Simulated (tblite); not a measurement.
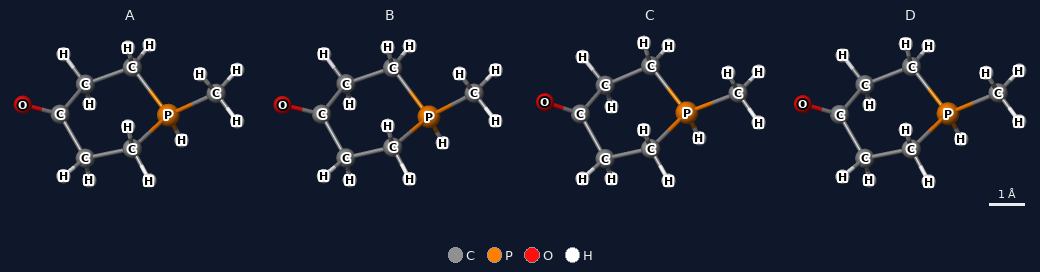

4 geometries from one relaxation of C$_{6}$H$_{12}$OP (charge +1), in shuffled order. Style: ball-and-stick. Shown at a tilt.

The calculation used GFN2-xTB geometry optimisation, gas phase (tblite 0.8.0). 

> Order the frames from highest to lowest energy.

B, A, D, C. They are steps 0, 7, 15, 50, at +7.19 kcal/mol, +1.87 kcal/mol, +0.41 kcal/mol relative to the last. After 50 geometry steps the energy has fallen by 7.19 kcal/mol. The largest moves after the best rigid fit, 0.26 Å, are those of H atoms. By element the largest moves are H 0.26 Å, P 0.23 Å, O 0.15 Å, C 0.11 Å. Some distances before and after: C–O 1.229 → 1.194 Å, H–P 1.404 → 1.381 Å, C–C 1.508 → 1.525 Å, C–H 1.081 → 1.093 Å. Bond angles that change, for instance: C–P–C 103.5° → 113.0°, C–P–C 104.1° → 113.0°, C–P–H 115.9° → 107.6°.

Run time: the GFN2-xTB geometry optimisation behind this (20 atoms in its input) took 0.36 s on one thread of Arm Neoverse V1, with a peak memory of 0.18 GiB. The host was shared with other jobs, which can slow a run.
